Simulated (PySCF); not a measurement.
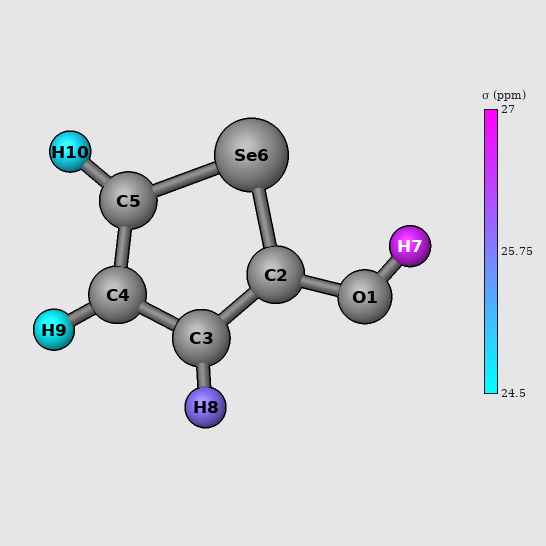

Atoms are coloured by their isotropic NMR shieldings (H only, the others grey). Geometry: a frame of a GFN2-xTB molecular-dynamics simulation, not a minimum. Properties computed with GIAO PBE0/pcSseg-1 NMR shielding, non-relativistic, gas phase (PySCF 2.14.0).

Give the isotropic NMR shieldings of the H atoms atom by atom.

```json
{"atom": "H7", "σ (ppm)": "26.64"}
{"atom": "H8", "σ (ppm)": "25.85"}
{"atom": "H9", "σ (ppm)": "24.63"}
{"atom": "H10", "σ (ppm)": "24.77"}
```

The PBE0/pcSseg-1 NMR shielding run behind this (10 atoms in its input) took 52 s of wall time on one thread (processor not recorded).
